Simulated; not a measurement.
# Hf2Co: one candidate structure, part 2 of 3

Aim: relax Hf2Co from this start, cubic Laves (C15) type (Fd-3m, No. 227), and see where it ends.

DFT PBE, scalar-relativistic, plane waves, PAW. The steps go on from the part before.

## Step 3: Rough relaxation on the coarse mesh

The input, input.yaml:

```yaml
crystal:
  lattice:
    - [0.0, 3.6738823709, 3.6738823709]
    - [3.6738823709, 0.0, 3.6738823709]
    - [3.6738823709, 3.6738823709, 0.0]
  atoms:
    - { symbol: Hf, position: [0.625, 0.625, 0.625] }
    - { symbol: Hf, position: [0.125, 0.625, 0.625] }
    - { symbol: Hf, position: [0.625, 0.625, 0.125] }
    - { symbol: Hf, position: [0.625, 0.125, 0.625] }
    - { symbol: Co, position: [0.0, 0.0, 0.0], spin: 1.23 }
    - { symbol: Co, position: [0.25, 0.25, 0.25], spin: 1.23 }
basis:
  ecutwfc: 420
kpoints:
  mp_grid: { grid: [4, 4, 4] }
hamiltonian:
  xc: pbe
scf:
  occupations: { method: gaussian, width: 0.1 }
  lower_state_search: "off"
output:
  forces: true
  stress: true
  eigenvalues: true
  populations: true
magnetization:
  spin_polarized: true
relax:
  adjacent_minimum: "off"
  f_tol: 0.04
  max_steps: 70
  cell: { stress_tol: 0.4 }
```

Started as:

```sh
$ dft run input.yaml --threads 1 --pin off --max-ram 2560MiB --backend cpu --events-out ev --progress --plain --runs-dir out
```

The log of the run:

```text
Warning: RAYON_NUM_THREADS=1 ignored (pool sized by the plan → 1); use --threads N
Engine: dft, aarch64-unknown-linux-gnu
Pseudopotentials: kind: paw
Pseudopotential: Hf, paw, valence charge 26, recommended cutoff 420 eV (normal), Hf.paw
Pseudopotential: Co, paw, valence charge 17, recommended cutoff 420 eV (normal), Co.paw
Functional definition: PBE
  parameter kappa = 0.804
  parameter beta = 0.06672455060314922
  exchange = pbe_x(kappa = kappa, mu = beta*pi^2/3)
  correlation = pbe_c(beta = beta)
Crystal: 6 atoms, lattice volume = 99.176 Å³
Basis set: ecut = 420 eV, 1917 PW (Γ), exchange–correlation on 72×72×72 points (8 copies of the dense FFT grid, shifted against one another)
Bands: 85, of which v1, the nominal top of the filled ones, is band 69 counted from 1 (68 counted from 0)
Symmetry: 48 space group operations
Space group: Fd-3m (ITA 227), of the structure as read, at distance tolerance 4.6e-5 Å
Magnetic group: BNS 227.128 (UNI 1630), of the structure as read, at distance tolerance 4.6e-5 Å
k-points: 8 of 64
Non-local potential: Hf, projectors of the file, l = 0: 3, l = 1: 2, l = 2: 2, l = 3: 3
Non-local potential: Co, projectors of the file, l = 0: 3, l = 1: 2, l = 2: 3, l = 3: 1
PAW form: soft (Blöchl's): semilocal exchange-correlation on the pseudo side does not see the compensation charge
PAW one-centre angular grid: Hf, 590 points (default); XC on 64 Gauss nodes
PAW one-centre angular grid: Co, 590 points (default); XC on 64 Gauss nodes
Initial density: superposition of atomic densities (chi_scale 0.1, normalization cell, long waves kept (reshape's long-wave potential 0.00 eV rms))
Starting moments: Σ|m| = 2.46 μB on 2 of 6 sites
Initial wavefunctions: pseudopotential atomic-orbital guess
Functional: x = pbe(κ = 0.804, μ = 0.2195149727645171), c = pbe(β = 0.06672455060314922)
SCF iter   1: F=—  HF=-73143.226030 eV  |F-HF|=—  |Δ(HF+E_count)|=         —  Δρ=2.70e-1 (↑2.28e-1 ↓2.70e-1)  dr2=2.81e2  dr2_m=4.50e-1  M=2.626 μB ∫|m|=3.471 μB  β_m=1.00  ethr=3.10e-3  ⟨swp⟩=5.0  Hψ=4462  notcnv=0  defer=10
preconditioner: auto → Kerker (q_TF=auto, 2.883 Å⁻¹)  [metal: Δε(μ)=0.015 eV  Ē_g=16.505 eV  σ=0.100 eV  W_gap=0.08  n_scr=50 (ndim 8)  ℏωp=39.8 eV  f_vac=0.000  D(μ)=11.46/eV (n_scr^D=168)]
spin=Collinear: Kerker preconditioning applied to the charge; magnetization (m = ρ↑ − ρ↓) channel mixes plain (no charge-response kernel on spin).
SCF iter   2: F=—  HF=-73151.877313 eV  |F-HF|=—  |Δ(HF+E_count)|=    8.65e0  Δρ=3.53e-1 (↑1.80e-1 ↓3.53e-1)  dr2=1.88e2  dr2_m=7.20e0  M=0.076 μB ∫|m|=0.365 μB  β_m=0.30  ethr=3.10e-3  ⟨swp⟩=4.1  Hψ=3245  notcnv=0  defer=143
SCF iter   3: F=—  HF=-73131.726607 eV  |F-HF|=—  |Δ(HF+E_count)|=    2.02e1  Δρ=7.94e-2 (↑4.30e-2 ↓7.94e-2)  dr2=9.82e0  dr2_m=3.73e-1  M=0.809 μB ∫|m|=1.841 μB  β_m=0.30  ethr=3.10e-3  ⟨swp⟩=3.2  Hψ=3213  notcnv=0  defer=125
SCF iter   4: F=—  HF=-73132.256868 eV  |F-HF|=—  |Δ(HF+E_count)|=   5.30e-1  Δρ=1.25e-1 (↑3.97e-2 ↓1.25e-1)  dr2=2.93e1  dr2_m=1.85e0  M=3.029 μB ∫|m|=3.508 μB  β_m=1.00  ethr=3.10e-3  ⟨swp⟩=3.1  Hψ=2540  notcnv=0  defer=131
SCF iter   5: F=—  HF=-73131.097498 eV  |F-HF|=—  |Δ(HF+E_count)|=    1.16e0  Δρ=9.59e-2 (↑1.20e-2 ↓9.59e-2)  dr2=7.83e0  dr2_m=2.33e0  M=1.068 μB ∫|m|=2.090 μB  β_m=0.30  ethr=3.10e-3  ⟨swp⟩=2.4  Hψ=1957  notcnv=0  defer=116
SCF iter   6: F=—  HF=-73131.243529 eV  |F-HF|=—  |Δ(HF+E_count)|=   1.46e-1  Δρ=7.50e-2 (↑9.06e-3 ↓7.50e-2)  dr2=6.09e0  dr2_m=1.33e0  M=0.961 μB ∫|m|=1.987 μB  β_m=0.30  ethr=3.10e-3  ⟨swp⟩=2.0  Hψ=1863  notcnv=0  defer=118
SCF iter   7: F=—  HF=-73131.043101 eV  |F-HF|=—  |Δ(HF+E_count)|=   2.00e-1  Δρ=1.92e-2 (↑1.92e-2 ↓4.13e-3)  dr2=3.26e-1  dr2_m=7.92e-2  M=1.461 μB ∫|m|=2.501 μB  β_m=1.00  ethr=3.10e-3  ⟨swp⟩=2.1  Hψ=1602  notcnv=0  defer=118
SCF iter   8: F=—  HF=-73131.135225 eV  |F-HF|=—  |Δ(HF+E_count)|=   9.21e-2  Δρ=1.54e-2 (↑1.08e-2 ↓1.54e-2)  dr2=6.38e-1  dr2_m=5.03e-3  M=1.448 μB ∫|m|=2.610 μB  β_m=1.00  ethr=2.36e-4  ⟨swp⟩=1.9  Hψ=1933  notcnv=0  defer=118
SCF iter   9: F=—  HF=-73131.125515 eV  |F-HF|=—  |Δ(HF+E_count)|=   9.71e-3  Δρ=4.34e-3 (↑4.34e-3 ↓3.09e-3)  dr2=2.21e-3  dr2_m=1.21e-2  M=1.287 μB ∫|m|=2.536 μB  β_m=0.30  ethr=2.36e-4  ⟨swp⟩=1.8  Hψ=1365  notcnv=0  defer=118
SCF iter  10: F=—  HF=-73131.130964 eV  |F-HF|=—  |Δ(HF+E_count)|=   5.45e-3  Δρ=5.11e-3 (↑1.86e-3 ↓5.11e-3)  dr2=1.21e-2  dr2_m=1.05e-2  M=1.259 μB ∫|m|=2.513 μB  β_m=0.30  ethr=1.60e-6  ⟨swp⟩=2.9  Hψ=2229  notcnv=0  defer=118
SCF iter  11: F=—  HF=-73131.135077 eV  |F-HF|=—  |Δ(HF+E_count)|=   4.11e-3  Δρ=5.00e-3 (↑7.81e-4 ↓5.00e-3)  dr2=2.23e-2  dr2_m=6.41e-3  M=1.248 μB ∫|m|=2.506 μB  β_m=0.30  ethr=1.60e-6  ⟨swp⟩=2.2  Hψ=2381  notcnv=0  defer=118
SCF iter  12: F=—  HF=-73131.135881 eV  |F-HF|=—  |Δ(HF+E_count)|=   8.03e-4  Δρ=1.52e-3 (↑6.09e-4 ↓1.52e-3)  dr2=8.02e-4  dr2_m=9.83e-4  M=1.269 μB ∫|m|=2.534 μB  β_m=0.30  ethr=1.60e-6  ⟨swp⟩=2.1  Hψ=1589  notcnv=0  defer=118
SCF iter  13: F=—  HF=-73131.136824 eV  |F-HF|=—  |Δ(HF+E_count)|=   9.43e-4  Δρ=6.02e-4 (↑3.75e-4 ↓6.02e-4)  dr2=2.13e-5  dr2_m=2.12e-4  M=1.276 μB ∫|m|=2.548 μB  β_m=0.30  ethr=5.82e-7  ⟨swp⟩=1.8  Hψ=1385  notcnv=0  defer=118
Mixer restart at iter 13: flushing history
spin-set hold released at iteration 13 (site moments contracting): the magnetisation degrees of freedom join the quasi-Newton model from the next iteration; the mixer history was flushed
SCF iter  14: F=—  HF=-73131.137463 eV  |F-HF|=—  |Δ(HF+E_count)|=   6.39e-4  Δρ=5.33e-4 (↑2.36e-4 ↓5.33e-4)  dr2=1.17e-4  dr2_m=1.23e-4  M=1.284 μB ∫|m|=2.560 μB  β_m=0.65  ethr=1.55e-8  ⟨swp⟩=3.3  Hψ=2575  notcnv=0  defer=118
SCF iter  15: F=—  HF=-73131.138227 eV  |F-HF|=—  |Δ(HF+E_count)|=   7.63e-4  Δρ=9.30e-4 (↑9.30e-4 ↓3.76e-4)  dr2=7.36e-4  dr2_m=2.23e-4  M=1.288 μB ∫|m|=2.574 μB  β_m=0.82  ethr=1.55e-8  ⟨swp⟩=2.6  Hψ=2575  notcnv=0  defer=118
SCF iter  16: F=—  HF=-73131.139272 eV  |F-HF|=—  |Δ(HF+E_count)|=   1.05e-3  Δρ=3.99e-3 (↑3.41e-4 ↓3.99e-3)  dr2=1.63e-2  dr2_m=3.43e-3  M=1.341 μB ∫|m|=2.643 μB  β_m=0.11  ethr=1.55e-8  ⟨swp⟩=3.1  Hψ=2798  notcnv=0  defer=118  recentre
SCF iter  17: F=—  HF=-73131.138290 eV  |F-HF|=—  |Δ(HF+E_count)|=   9.82e-4  Δρ=6.03e-4 (↑6.03e-4 ↓5.75e-4)  dr2=2.30e-5  dr2_m=3.02e-4  M=1.304 μB ∫|m|=2.593 μB  β_m=0.21  ethr=1.55e-8  ⟨swp⟩=3.1  Hψ=2646  notcnv=0  defer=118
SCF iter  18: F=—  HF=-73131.138510 eV  |F-HF|=—  |Δ(HF+E_count)|=   2.20e-4  Δρ=5.11e-4 (↑4.67e-4 ↓5.11e-4)  dr2=1.53e-5  dr2_m=2.10e-4  M=1.328 μB ∫|m|=2.624 μB  β_m=0.10  ethr=1.55e-8  ⟨swp⟩=2.3  Hψ=2382  notcnv=0  defer=118
SCF iter  19: F=—  HF=-73131.138860 eV  |F-HF|=—  |Δ(HF+E_count)|=   3.50e-4  Δρ=3.15e-4 (↑3.15e-4 ↓2.86e-4)  dr2=1.20e-5  dr2_m=7.62e-5  M=1.369 μB ∫|m|=2.675 μB  β_m=0.15  ethr=1.11e-8  ⟨swp⟩=2.8  Hψ=2533  notcnv=0  defer=118
SCF iter  20: F=—  HF=-73131.139738 eV  |F-HF|=—  |Δ(HF+E_count)|=   8.78e-4  Δρ=3.11e-4 (↑1.41e-4 ↓3.11e-4)  dr2=8.60e-5  dr2_m=3.73e-5  M=1.456 μB ∫|m|=2.787 μB  β_m=0.88  ethr=8.71e-9  ⟨swp⟩=3.0  Hψ=2843  notcnv=0  defer=118
SCF iter  21: F=—  HF=-73131.140371 eV  |F-HF|=—  |Δ(HF+E_count)|=   6.32e-4  Δρ=6.29e-4 (↑3.89e-4 ↓6.29e-4)  dr2=3.90e-5  dr2_m=2.31e-4  M=1.685 μB ∫|m|=3.075 μB  β_m=0.88  ethr=8.71e-9  ⟨swp⟩=4.0  Hψ=3781  notcnv=0  defer=122
SCF iter  22: F=—  HF=-73131.140620 eV  |F-HF|=—  |Δ(HF+E_count)|=   2.50e-4  Δρ=3.64e-4 (↑7.55e-5 ↓3.64e-4)  dr2=1.55e-4  dr2_m=2.27e-5  M=1.614 μB ∫|m|=2.982 μB  β_m=0.72  ethr=8.71e-9  ⟨swp⟩=3.2  Hψ=3129  notcnv=0  defer=122
SCF iter  23: F=—  HF=-73131.140619 eV  |F-HF|=—  |Δ(HF+E_count)|=   1.79e-6  Δρ=4.56e-4 (↑6.52e-5 ↓4.56e-4)  dr2=2.23e-4  dr2_m=4.03e-5  M=1.607 μB ∫|m|=2.972 μB  β_m=0.55  ethr=8.71e-9  ⟨swp⟩=2.1  Hψ=2155  notcnv=0  defer=122
SCF iter  24: F=—  HF=-73131.140609 eV  |F-HF|=—  |Δ(HF+E_count)|=   9.28e-6  Δρ=2.59e-4 (↑5.46e-5 ↓2.59e-4)  dr2=4.39e-5  dr2_m=2.10e-5  M=1.602 μB ∫|m|=2.965 μB  β_m=0.49  ethr=8.71e-9  ⟨swp⟩=2.1  Hψ=1760  notcnv=0  defer=122
SCF iter  25: F=—  HF=-73131.140613 eV  |F-HF|=—  |Δ(HF+E_count)|=   4.18e-6  Δρ=7.47e-5 (↑7.47e-5 ↓1.60e-5)  dr2=5.19e-6  dr2_m=1.31e-6  M=1.629 μB ∫|m|=2.997 μB  β_m=0.59  ethr=8.71e-9  ⟨swp⟩=2.8  Hψ=2643  notcnv=0  defer=122
iter 26 did not close the SCF: its close was put off for a magnetic moment that had not settled (scf_convergence_deferred on its scf_iter line)
SCF iter  26: F=-73131.140617 eV  HF=-73131.140617 eV  |F-HF|=3.94e-8  |Δ(HF+E_count)|=   3.36e-6  Δρ=7.05e-6 (↑5.84e-6 ↓7.05e-6)  dr2=1.11e-8  dr2_m=3.45e-8  M=1.618 μB ∫|m|=2.983 μB  β_m=0.80  ethr=1.00e-12  ⟨swp⟩=6.1  Hψ=15597  notcnv=0
SCF iter  27: F=—  HF=-73131.140617 eV  |F-HF|=—  |Δ(HF+E_count)|=   7.59e-8  Δρ=1.40e-5 (↑2.92e-6 ↓1.40e-5)  dr2=2.36e-7  dr2_m=3.68e-8  M=1.619 μB ∫|m|=2.984 μB  β_m=0.90  ethr=8.07e-12  ⟨swp⟩=2.8  Hψ=2613  notcnv=0  recentre
SCF iter  28: F=—  HF=-73131.140617 eV  |F-HF|=—  |Δ(HF+E_count)|=   3.72e-8  Δρ=1.47e-5 (↑5.99e-6 ↓1.47e-5)  dr2=4.00e-7  dr2_m=1.82e-8  M=1.619 μB ∫|m|=2.983 μB  β_m=0.77  ethr=8.07e-12  ⟨swp⟩=2.4  Hψ=2476  notcnv=0
SCF iter  29: F=-73131.140617 eV  HF=-73131.140617 eV  |F-HF|=3.33e-8  |Δ(HF+E_count)|=   8.72e-9  Δρ=4.69e-6 (↑1.55e-6 ↓4.69e-6)  dr2=3.60e-8  dr2_m=2.51e-9  M=1.619 μB ∫|m|=2.983 μB  ethr=8.07e-12  ⟨swp⟩=3.1  Hψ=4737  notcnv=0
SCF 1 converged in 29 iterations: F = -73131.140617 eV  dr2 = 3.60e-8
relax step   1: F+E_penalty+E_count = -73131.14061683 eV  Δ(F+E_penalty+E_count) = +0.000e0 eV  max|allowed force component| = 2.043e-17 eV/Å  Δτ_max = 0.0000 Å  P = +23.445 GPa  Ω = 99.176 Å³  (29 SCF iters, dr2 threshold 1.00e-7 eV, accepted)
[... from here on, the SCF cycles and remarks between the steps are left out ...]
relax step   2: F+E_penalty+E_count = -73132.34731760 eV  Δ(F+E_penalty+E_count) = -1.207e0 eV  max|allowed force component| = 6.794e-18 eV/Å  Δτ_max = 0.0000 Å  P = +3.986 GPa  Ω = 114.399 Å³  energy of the carried Pulay correction = -9.427e-3 eV  (17 SCF iters, dr2 threshold 6.00e-7 eV, accepted)
relax step   3: F+E_penalty+E_count = -73132.39869830 eV  Δ(F+E_penalty+E_count) = -5.138e-2 eV  max|allowed force component| = 2.313e-17 eV/Å  Δτ_max = 0.0000 Å  P = +0.705 GPa  Ω = 118.108 Å³  energy of the carried Pulay correction = -1.153e-2 eV  (14 SCF iters, dr2 threshold 6.00e-7 eV, accepted)
relax step   4: F+E_penalty+E_count = -73132.40009117 eV  Δ(F+E_penalty+E_count) = -1.393e-3 eV  max|allowed force component| = 3.045e-17 eV/Å  Δτ_max = 0.0000 Å  P = -0.022 GPa  Ω = 118.998 Å³  energy of the carried Pulay correction = -1.202e-2 eV  (11 SCF iters, dr2 threshold 6.00e-7 eV, accepted)
relax step   5: F+E_penalty+E_count = -73132.42784106 eV  Δ(F+E_penalty+E_count) = -2.775e-2 eV  max|allowed force component| = 1.465e-17 eV/Å  Δτ_max = 0.0000 Å  P = +0.416 GPa  Ω = 118.998 Å³  stress off target by 4.16e-1 GPa  SCF on the basis re-selected at this cell (its energy is not comparable with the rows above)  (9 SCF iters)
relax step   6: F+E_penalty+E_count = -73132.42833945 eV  Δ(F+E_penalty+E_count) = -4.984e-4 eV  max|allowed force component| = 1.812e-17 eV/Å  Δτ_max = 0.0000 Å  P = +0.039 GPa  Ω = 119.511 Å³  energy of the carried Pulay correction = -2.277e-4 eV  (10 SCF iters, dr2 threshold 4.32e-7 eV, accepted)
relax step   7: F+E_penalty+E_count = -73132.42854669 eV  Δ(F+E_penalty+E_count) = -2.072e-4 eV  max|allowed force component| = 1.017e-17 eV/Å  Δτ_max = 0.0000 Å  P = +0.036 GPa  Ω = 119.511 Å³  stress off target by 3.59e-2 GPa  SCF on the basis re-selected at this cell (its energy is not comparable with the rows above)  (5 SCF iters)
basis re-selected at this cell: Δ(F+E_penalty+E_count) = -2.072e-4 eV, ΔP = -0.003 GPa vs the last step (what re-selecting the basis moved, of the pressure what is left beyond the Pulay correction that the steps carried, after the strain that the cell walked since its last selection, with what the two solves' SCF thresholds leave and, on support functions, any second-order correction that the steps lacked; it is no measure of the basis error at this ecutwfc). This SCF's stress stands 3.59e-2 GPa from its target on what of the cell is left free (relax.cell.stress_tol is 4.00e-1 GPa) and its largest allowed force component is 1.02e-17 eV/Å (relax.f_tol is 4.00e-2 eV/Å): within both
SCF converged after 5 iterations
Magnetization: 2.6485 μB (70.3243 up, 67.6757 down)
Absolute magnetization: 4.3584 μB (∫|ρ↑−ρ↓|, with the PAW one-centre terms)
Spin contamination: 0.5914 ħ² per cell (⟨S²⟩ above its minimum at these occupations)
Per-site moments (μB) at R_I (Å): [(-0.06036716241581949, 1.1403419309951794), (-0.060367162415818874, 1.1403419309951794), (-0.06036716241581875, 1.1403419309951794), (-0.06036716241581849, 1.1403419309951794), (1.6982903838291854, 1.337169441181818), (1.6982903838291856, 1.337169441181818)]
Free energy (F): -73132.428547 eV
Harris-Foulkes:  -73132.428547 eV  (|F-HF|=1.56e-9)
Internal energy: -73132.388596 eV  (E = F + TS)
E sigma→0 (E₀):  -73132.408571 eV
Entropy (-TS):   -0.039951 eV (-6.658 meV/atom)
Fermi energy:    17.494632 eV
--- Per-component energies (eV) ---
  E_band       = -568.023015
  E_kinetic    = 2610.252143
  E_local      = -28365.633151  (includes V_loc(G=0)·N_el)
  E_nonlocal   = -4058.999426
  E_hartree    = 13012.724581
  E_xc         = -1517.815827
  E_vxc        = -1474.029072  (∫ρ·V_xc dr)
  E_paw        = -30749.075309  (= ΣΔE_a)
  E_vpaw       = 4694.939500  (= ΣTr[D̂ρ^β])
  E_aug_tail   = 0.000179  (compensation charges beyond the density's cutoff)
  E_ewald      = -24063.841785
  E_smearing   = -0.039951  (= −TS)
  E_closure    = 0.000000  (closes the sum)
  Σ components = -73132.428547   (vs F -73132.428547, Δ=0.00e0)
--- Forces (eV/Å), atoms counted from 1 ---
  atom   1  Hf    -0.00000000    -0.00000000    -0.00000000
  atom   2  Hf     0.00000000     0.00000000     0.00000000
  atom   3  Hf     0.00000000    -0.00000000    -0.00000000
  atom   4  Hf     0.00000000    -0.00000000    -0.00000000
  atom   5  Co    -0.00000000     0.00000000     0.00000000
  atom   6  Co     0.00000000     0.00000000    -0.00000000
  max |Σ_I F_I| component: 4.63e-18 eV/Å
--- Stress (GPa, compression-positive) ---
        0.035873      -0.000000      -0.000000
       -0.000000       0.035873       0.000000
       -0.000000      -0.000000       0.035873
  P = ⅓ Tr σ = 0.0359 GPa (0.359 kbar)
--- Band table (eV; the first three rows and the last of 16) ---
  k-point 0 ↑: bands = ["-78.1859", "-78.1855", "-43.9895", "-43.7664", "-43.7664", "-43.7664", "-41.4422", "-41.4422", "-41.4422", "-41.4401", "-41.4401", "-41.4401", "-14.1703", "-13.1515", "-13.1515", "-13.1515", "-12.8323", "-12.8323", "-12.0565", "-12.0565", "-12.0565", "-11.8221", "-11.8221", "-11.8221", "6.0542", "6.0986", "6.0986", "6.0986", "6.0986", "6.0986", "6.1317", "6.1317", "6.1317", "6.1594", "6.1707", "6.1707", "6.1707", "6.2101", "6.2101", "6.2101", "6.2210", "6.2225", "6.2225", "6.2238", "6.2238", "6.2238", "6.2410", "6.2410", "6.2410", "6.2758", "6.2758", "6.2758", "10.7162", "13.0943", "14.6087", "14.6087", "14.6087", "15.4358", "15.4358", "15.4358", "15.5349", "15.5349", "15.5349", "15.5705", "15.5705", "15.8963", "15.8963", "16.5113", "16.5113", "16.5113", "17.3507", "17.3507", "19.5667", "20.4073", "20.4073", "20.4073", "22.5364", "22.5364", "22.5364", "22.6171", "22.6171", "22.6171", "23.1626", "23.1626", "23.2942"]
[... 3 lines left out ...]
--- Relaxed structure (5 steps of the walk, 5 accepted, 2 SCFs on fresh bases) ---
  F+E_penalty+E_count = -73132.42854669 eV   max|allowed force component| = 1.017e-17 eV/Å   (the final SCF, on the basis selected at the relaxed cell)
  cell:  # Å, volume = 119.5111 Å³
    - [-5.095372086931957e-34, 3.909544301954199, 3.909544301954199]
    - [3.909544301954199, -7.35644331845664e-34, 3.909544301954199]
    - [3.909544301954199, 3.909544301954199, 3.3438378965877305e-34]
  atoms:
    - { symbol: Hf, position: [0.625, 0.625, 0.625] }
    - { symbol: Hf, position: [0.125, 0.625, 0.625] }
    - { symbol: Hf, position: [0.625, 0.625, 0.125] }
    - { symbol: Hf, position: [0.625, 0.125, 0.625] }
    - { symbol: Co, position: [2.0288560110382987e-33, -3.005758430336697e-34, -2.644668962199749e-33] }
    - { symbol: Co, position: [0.24999999999999997, 0.24999999999999997, 0.24999999999999997] }
--- Löwdin populations: 6 sites ---
  site symbol       q [e]    m [muB]
     0     Hf     26.1143    -0.1628
     1     Hf     26.1143    -0.1628
     2     Hf     26.1143    -0.1628
     3     Hf     26.1143    -0.1628
     4     Co     16.4610     1.7123
     5     Co     16.4610     1.7123
  spilling = 0.004499 (of n_electrons = 138.000000)
```

Run time: 2.3 min. Hardware: 1 thread of Arm Neoverse V1, shared host; peak memory 0.52 GiB.

Step by step:

| step | energy from step 1 (eV/cell) | largest force component (eV/Å) | pressure (GPa) | volume (Å³) |
| --- | --- | --- | --- | --- |
| 1 | 0.0000 | 0.0000 | 23.45 | 99.18 |
| 2 | -1.2067 | 0.0000 | 3.99 | 114.40 |
| 3 | -1.2581 | 0.0000 | 0.70 | 118.11 |
| 4 | -1.2595 | 0.0000 | -0.02 | 119.00 |
| 5 | -1.2872 | 0.0000 | 0.42 | 119.00 |
| 6 | -1.2877 | 0.0000 | 0.04 | 119.51 |
| 7 | -1.2879 | 0.0000 | 0.04 | 119.51 |

Step 1 is the start. Steps 5, 7 each repeat the geometry before them on a plane-wave basis chosen anew, so the energy can jump there without any move.

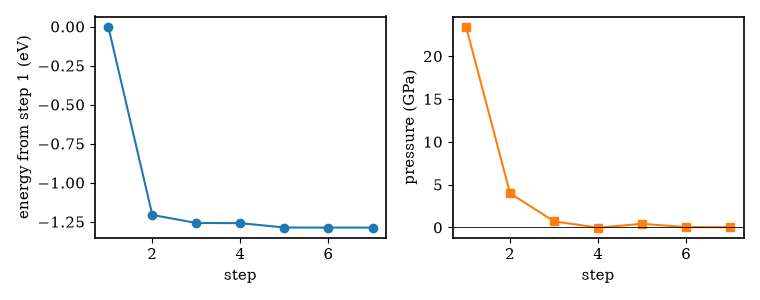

Energy and pressure along the relaxation.

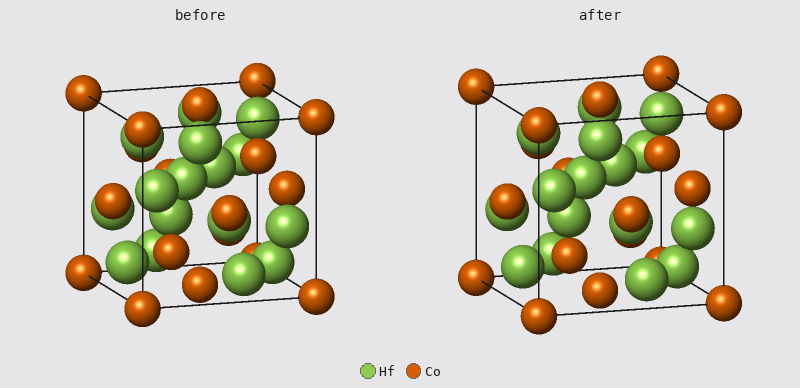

The structure before (left) and after (right) the relaxation, drawn at the same scale.

Lengths and angles in the start's conventional setting:

|  | before | after | change |
| --- | --- | --- | --- |
| a (Å) | 7.348 | 7.819 | +6.4 % |
| b (Å) | 7.348 | 7.819 | +6.4 % |
| c (Å) | 7.348 | 7.819 | +6.4 % |
| volume (Å³/atom) | 16.53 | 19.92 | +20.5 % |
| shortest distance (Å) | 2.598 | 2.764 | +6.4 % |
| space group (0.01 Å) | Fd-3m | Fd-3m | same |

The run keeps the 48 symmetry operations of the start, so it could not have lowered the symmetry.

Site by site:

```
atom  moment in the atom's sphere (μB)  Löwdin electrons
 Hf1                             -0.06             26.11
 Hf2                             -0.06             26.11
 Hf3                             -0.06             26.11
 Hf4                             -0.06             26.11
 Co5                              1.70             16.46
 Co6                              1.70             16.46
```

The Löwdin counts miss 0.62 of the 138 electrons, which the atomic orbitals do not span, so they are no charges.

[end of part 2 of 3]
